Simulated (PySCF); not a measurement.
## Run report: C$_{5}$H$_{11}$Ge (charge −1), excited-state calculation

The run: excited-state calculation of C$_{5}$H$_{11}$Ge, charge −1, SMILES C=[CH][GeH-][CH](C)C. Method and program: TDDFT BLYP/6-31G, vertical, gas phase, core orbitals frozen in the response (PySCF 2.14.0).

The geometry comes from this level: GFN2-xTB. It belongs to a series of runs on one base structure; here: BLYP/6-31G; 3 states.

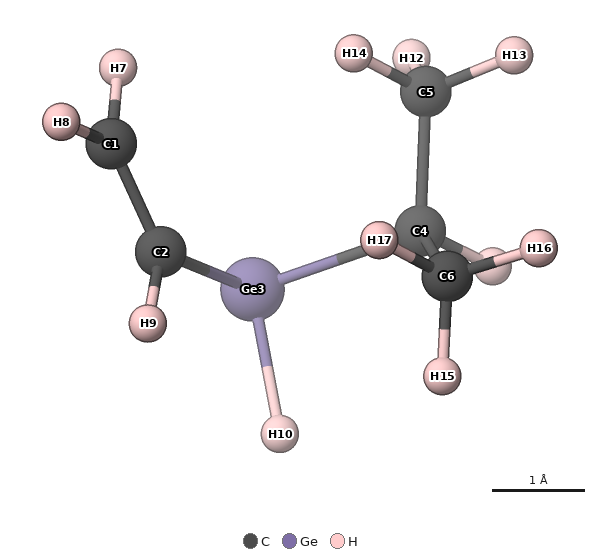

*The structure (ball-and-stick view, seen at a tilt; atoms are numbered from 1 in the order of the input). Sticks mark near contacts.*

Input:
```
{"job": {"kind": "uv", "xc": "BLYP", "basis": "6-31G", "nstates": 3, "ntriplets": 0, "tda": false}, "charge": -1, "multiplicity": 1}
C      2.165823    -1.266189     0.104338
C      1.653536    -0.440685    -0.792733
Ge    -0.140498    -0.736912    -1.695587
C     -1.195283     0.260218    -0.208095
C     -1.370264    -0.659605     0.987531
C     -0.564636     1.566526     0.230893
H      1.635883    -2.159153     0.414799
H      3.130925    -1.125911     0.598162
H      2.263885     0.421302    -1.061827
H      0.017837     0.671631    -2.585786
H     -2.196866     0.486093    -0.607791
H     -1.873582    -1.582413     0.693996
H     -1.955252    -0.197174     1.795207
H     -0.394222    -0.924059     1.394461
H     -0.428504     2.221971    -0.627629
H     -1.170766     2.099702     0.980040
H      0.414986     1.376689     0.669035
```

The first line tells a small driver script what to run in PySCF; the rest is the geometry in Å.

Hardware: 1 CPU thread, shared host.

Command:
```bash
OMP_NUM_THREADS=1 python <driver script> task.json out
```

The program's output:
```
coarse grid: 60512 points
cycle   1  E = -2273.4585022966  dE = -3.730e-01  |g| = 7.812e-01  |ddm| = 3.660e+00
cycle   2  E = -2273.0540556885  dE =  4.044e-01  |g| = 1.381e+00  |ddm| = 3.272e+00
cycle   3  E = -2273.6351879574  dE = -5.811e-01  |g| = 2.293e-01  |ddm| = 2.316e+00
cycle   4  E = -2273.6498503525  dE = -1.466e-02  |g| = 7.746e-02  |ddm| = 3.384e-01
cycle   5  E = -2273.6510761642  dE = -1.226e-03  |g| = 3.980e-02  |ddm| = 1.590e-01
cycle   6  E = -2273.6516149180  dE = -5.388e-04  |g| = 1.095e-02  |ddm| = 7.075e-02
cycle   7  E = -2273.6516477769  dE = -3.286e-05  |g| = 2.573e-03  |ddm| = 2.105e-02
cycle   8  E = -2273.6516500857  dE = -2.309e-06  |g| = 7.653e-04  |ddm| = 6.078e-03
final grid: 128176 points
cycle   9  E = -2273.6516091115  dE =  4.579e-08  |g| = 1.253e-03  |ddm| = 5.742e-03
cycle  10  E = -2273.6516079370  dE =  1.174e-06  |g| = 2.289e-03  |ddm| = 5.018e-03
cycle  11  E = -2273.6516095309  dE = -1.594e-06  |g| = 3.336e-04  |ddm| = 3.487e-03
cycle  12  E = -2273.6516095583  dE = -2.744e-08  |g| = 6.927e-05  |ddm| = 3.541e-04
cycle  13  E = -2273.6516095597  dE = -1.432e-09  |g| = 1.743e-05  |ddm| = 1.084e-04
cycle  14  E = -2273.6516095598  dE = -9.368e-11  |g| = 3.543e-06  |ddm| = 2.301e-05
```

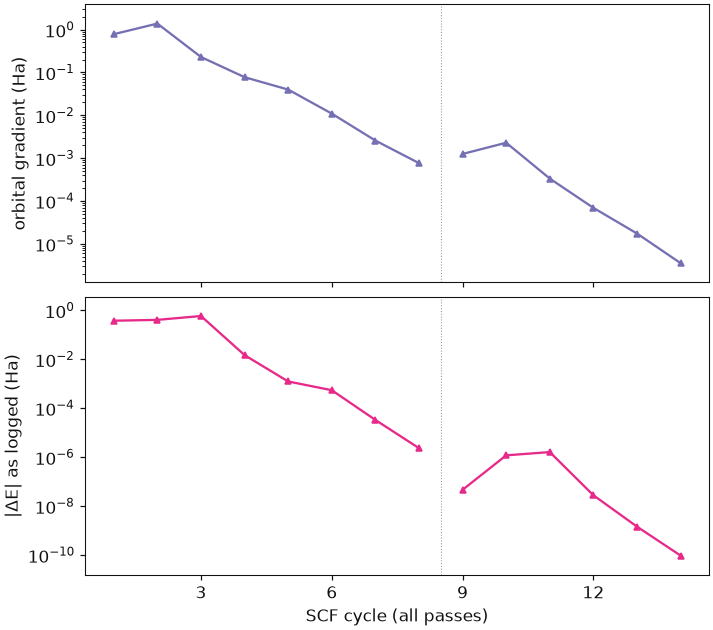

*Convergence of the self-consistent field: orbital gradient and size of the energy change against the SCF cycle. The dotted line marks the change from a coarse to the final integration grid.*

The first 8 cycles use a coarse grid, the final grid takes over at cycle 9, and the field converges after 14 cycles in all.

```
converged SCF energy = -2273.6516095598

Static polarisability (au): isotropic 96.158, principal 86.716 95.833 105.924

Singlet excitations
state   eV       nm        f      main configurations
  1   3.5033    353.9   0.03776   H->L 0.97
  2   4.7372    261.7   0.05390   H->L+1 0.86
  3   4.8616    255.0   0.04369   H->L+2 0.81, H-1->L 0.10
```

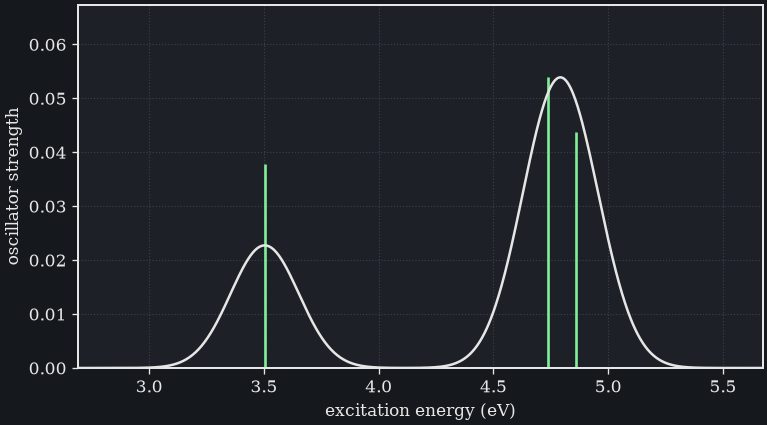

*Computed excitations as sticks (degenerate states added up, dark ones marked on the axis), with a Gaussian envelope of 0.35 eV full width at half maximum, scaled to the tallest.*

Of the 3 states the lowest lies at 3.50 eV (f = 0.038); the strongest line is at 4.74 eV, or 262 nm (f = 0.054).

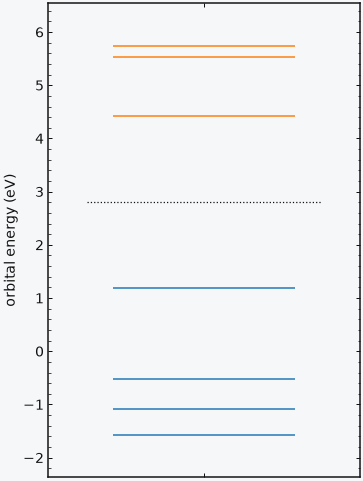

*Orbital energies near the frontier; the dotted line parts filled from empty levels, and levels within 0.02 eV of each other stand side by side.*

Highest filled 1.18 eV, lowest empty 4.42 eV, 3.24 eV apart.

Results in brief:

```json
{"quantity": "outcome", "value": "converged"}
{"quantity": "total energy", "value": "−2273.651610 hartree"}
{"quantity": "HOMO", "value": "1.18 eV"}
{"quantity": "LUMO", "value": "4.42 eV"}
{"quantity": "mean polarisability", "value": "96.16 a.u."}
{"quantity": "lowest excitation", "value": "3.50 eV"}
{"quantity": "wall time", "value": "29 s"}
{"quantity": "peak memory", "value": "0.68 GiB"}
```

Remarks:

Settings noted for this run: BLYP/6-31G; 3 states. Spin–orbit coupling is left out, which matters for the heavy atoms. The highest filled orbital lies above zero: either the extra electron isn't bound at this level, or the self-interaction error of the functional lifts the level.

Hardware used: one thread of Arm Neoverse N1. The machine was shared with other jobs.
